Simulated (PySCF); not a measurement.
# C₈H₁₁N: what the fields show

Input

```
{"job": {"kind": "nmr", "xc": "PBE0", "basis": "pcSseg-1"}, "charge": 0, "multiplicity": 1}
C     -1.288375     1.506515     0.121266
C     -0.861699     0.053644    -0.068714
C     -1.700928    -0.811351     0.718287
N     -2.354613    -1.509976     1.345912
C     -0.721634    -0.410067    -1.543523
C      0.782254    -0.658013    -1.337719
C      0.636509    -0.235788     0.114339
C      1.608776     0.552121     0.928653
C      1.285223    -0.866224     1.302605
H     -0.610951     2.163107    -0.420243
H     -2.299776     1.652244    -0.254231
H     -1.272431     1.775602     1.175936
H     -0.960812     0.370230    -2.262308
H     -1.296760    -1.303001    -1.780499
H      1.095466    -1.691919    -1.476837
H      1.429600    -0.010738    -1.928718
H      1.238814     1.345770     1.560007
H      2.575476     0.757432     0.492787
H      2.029887    -1.628883     1.129355
H      0.680827    -1.040026     2.180608
```

Command:

```sh
OMP_NUM_THREADS=1 python probes_run.py task.json out
```

Geometry: GFN2-xTB.

These are results of PBE0/pcSseg-1, SCF density, gas phase, non-relativistic in PySCF 2.14.0, not measurements.

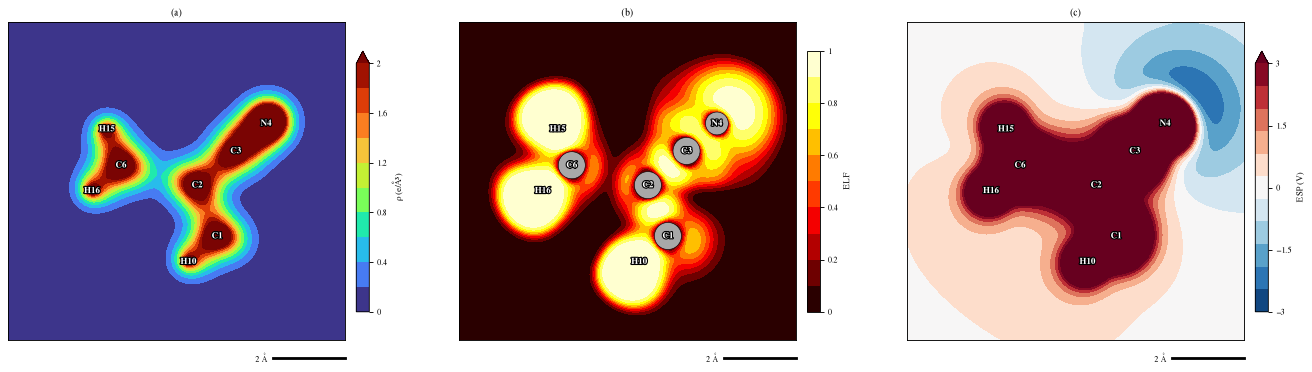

Figure 1. (a) total electron density; (b) ELF; (c) molecular electrostatic potential on the plane of atoms H15, C6 and H16. Grey discs cover the atomic cores in the ELF map.

### What do the fields say about this system?

The plane passes through C, N and H nuclei.
C–N (1.14 Å): the density is about 3.6 e/Å³ at the midpoint; the ELF peaks at about 0.85 between the atoms: a short, multiple covalent bond.
C–C (1.44 Å): the density is about 1.9 e/Å³ at the midpoint; the ELF peaks at about 0.95 between the atoms: a covalent bond.
C–H (1.09 Å): the density is about 2 e/Å³ at the midpoint; the ELF climbs to about 1 towards the hydrogen, as it does in any bond to H; a covalent bond by its length.
C–C (1.53 Å): ρ at the midpoint is about 1.6 e/Å³; the ELF peaks at about 0.95 between the atoms, as expected for a shared electron pair.
The ELF also peaks beside N4, away from the bonds: lone-pair regions.
In this plane, outside the dense part of the molecule, the potential is most negative (−2.4 V) near N4.

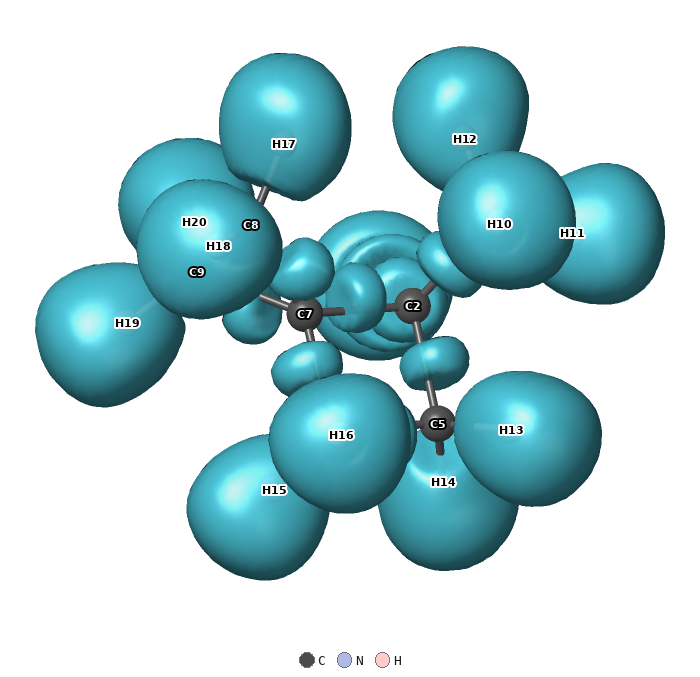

Figure 2. Isosurface of the ELF at 0.8 (cyan), seen at a tilt. Only the valence region is drawn (cores and ρ < 0.01 e/Å³ removed).

### What do the ELF domains correspond to?

The ELF exceeds this value in nine regions between bonded C–C atoms (shared pairs), one region between bonded C–N atoms (shared pairs), eleven regions around hydrogen nuclei and one lobe on N, pointing away from the bonds (lone pairs).

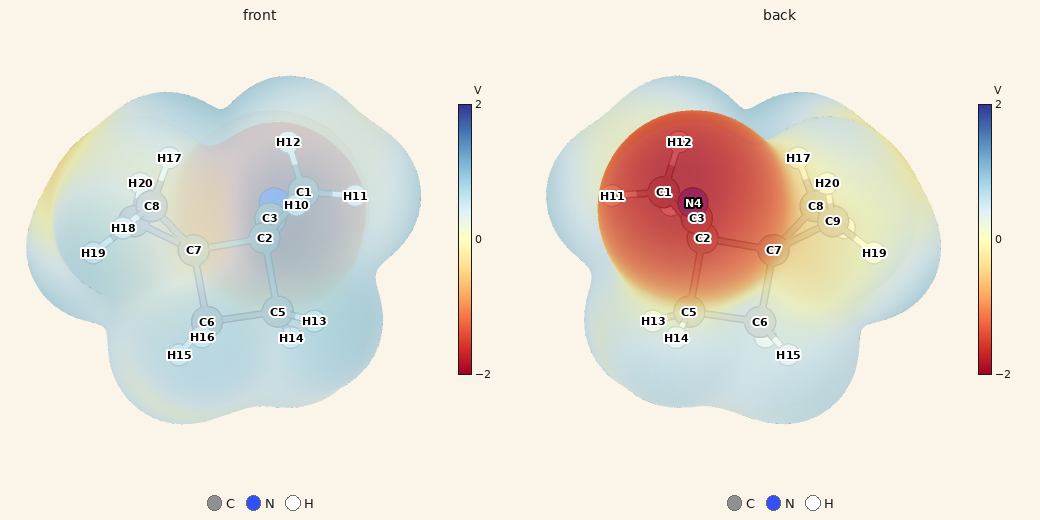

Figure 3. The molecular electrostatic potential painted on the density surface at 0.001 e/bohr³, seen from the front and from behind; red is negative and blue positive.

### Where is the surface potential most negative and most positive?

The most negative region (about −1.8 V, or −42 kcal/mol for a unit charge) lies over N4, the most positive (about +0.8 V, or +18 kcal/mol for a unit charge) over H10, H13, H17 and H18. N4 is a likely acceptor of a hydrogen bond.

### What dipole moment does the calculation give?

Its dipole moment is 4.12 D.

The PBE0/pcSseg-1 NMR shielding run behind this (20 atoms in its input) took 71 s on one thread of Arm Neoverse N1, with a peak memory of 0.95 GiB. The host was shared with other jobs, which can slow a run.
